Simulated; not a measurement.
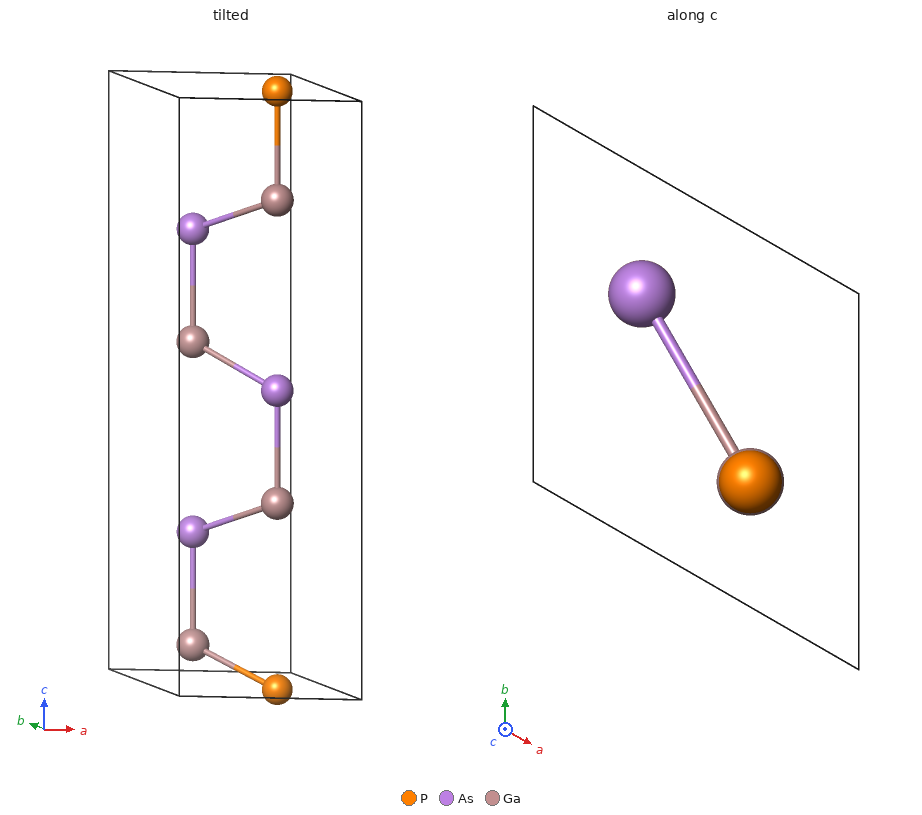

Shown here is a ball-and-stick view of the crystal, taken slightly off an axis and along the c axis. Thin lines show the conventional unit cell, with boundary atoms drawn in all their periodic places.

Ga₄As₃P, space group P3m1 (No. 156), a = 3.957 Å, b = 3.957 Å, c = 13.042 Å, α = 90.00°, β = 90.00°, γ = 120.00°. It goes back to a structure type filled with these elements by a generator (whether the compound takes this form wasn't checked). Earlier steps of the study, as a rule a relaxation of our own, may have changed the cell and positions, so they can lie some per cent off the listed ones. A calculation with the program used it as input.

This one geometry was computed with an electronic-structure code (DFT, plane waves, PAW) at five levels of theory: PBE0, r2SCAN, PBE with spin-orbit coupling, HSE06 and PBE. It was relaxed beforehand with r2SCAN.

Which level gives the highest pressure at this volume, and what does that say about its equilibrium volume?

Answer. Highest: PBE with spin-orbit coupling (2.7 GPa) and PBE (2.7 GPa), which points to the largest equilibrium volume. Lowest, with the smallest volume: PBE0 (0.4 GPa) and r2SCAN (0.0 GPa). Levels within 0.5 GPa of each other can't be told apart.

How does the band gap change with the level of theory?

Answer. PBE with spin-orbit coupling: a gap of 0.59 eV, direct; PBE: a gap of 0.70 eV, direct; r2SCAN: a gap of 1.10 eV, direct; HSE06: a gap of 1.47 eV, direct; PBE0: a gap of 2.10 eV, direct.

Collect the results in a table.

Answer.
| level | cutoff (eV) | k-mesh of the run's cell | gap (eV) | pressure (GPa) |
| --- | --- | --- | --- | --- |
| PBE0 | 420 | 6×6×2 | 2.10 | 0.4 |
| r2SCAN | 500 | 12×12×2 | 1.10 | 0.0 |
| PBE with spin-orbit coupling | 420 | 12×12×2 | 0.59 | 2.7 |
| HSE06 | 420 | 6×6×2 | 1.47 | 0.6 |
| PBE | 420 | 12×12×2 | 0.70 | 2.7 |

Gaps are taken on the k-mesh, the band path or extra points of each run.

Cost: 5 timed runs behind this (inputs of 8 atoms) needed 20 s to 3.4 min of wall time each (median 1.7 min), on 4 threads of Arm Neoverse V2. For example: PBE band structure, 20 s; r2SCAN single point, 20 s; PBE0 single point, 3.3 min; HSE06 single point, 3.4 min. Launch command: `dft run input.yaml --threads 4 --pin off --max-ram 6451MiB --backend cpu --events-out ev --progress --plain --runs-dir out`. Each time covers all that its run computed. The hosts were shared with other jobs. The program was a development build.
